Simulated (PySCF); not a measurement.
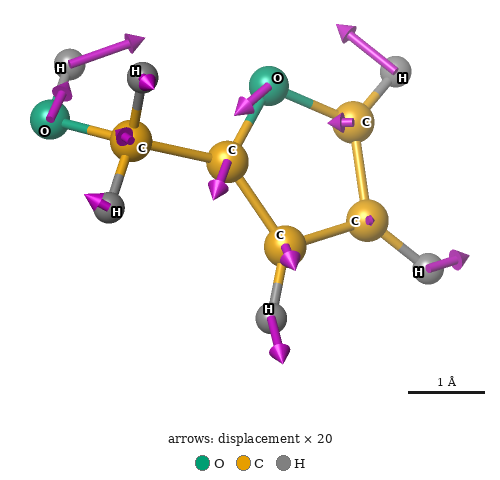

This is a relaxation of C$_{5}$H$_{6}$O$_{2}$. The starting structure is drawn; purple arrows show the displacements, 20 times their true length. The two geometries are superimposed by the best rigid fit.

The picture is a ball-and-stick view, seen at a tilt.

The start comes from GFN2-xTB.

These are results of PBE0-D3(BJ)/def2-SVP geometry optimisation, gas phase in PySCF 2.14.0, density-fitted response routines, not measurements. 

Q: Atoms of which element are displaced furthest, and by how much?

A: Hydrogen: up to 0.055 Å, against 0.037 Å for oxygen.

Q: What did the optimiser do to the structure, and how much energy did it gain?

A: The energy falls by 0.94 kcal/mol in 5 geometry steps. The atom that moves furthest after the best rigid fit is an H atom (0.055 Å). Largest moves by element: H 0.055 Å, O 0.037 Å, C 0.034 Å. Among the contacts that change: C–H 1.070 → 1.088 Å, C–C 1.417 → 1.431 Å, C–C 1.496 → 1.487 Å, C–H 1.091 → 1.099 Å. Bond angles that change, for instance: C–C–C 132.3° → 134.6°, C–C–O 117.8° → 115.7°. The run took roughly 90 core-seconds on a shared host.
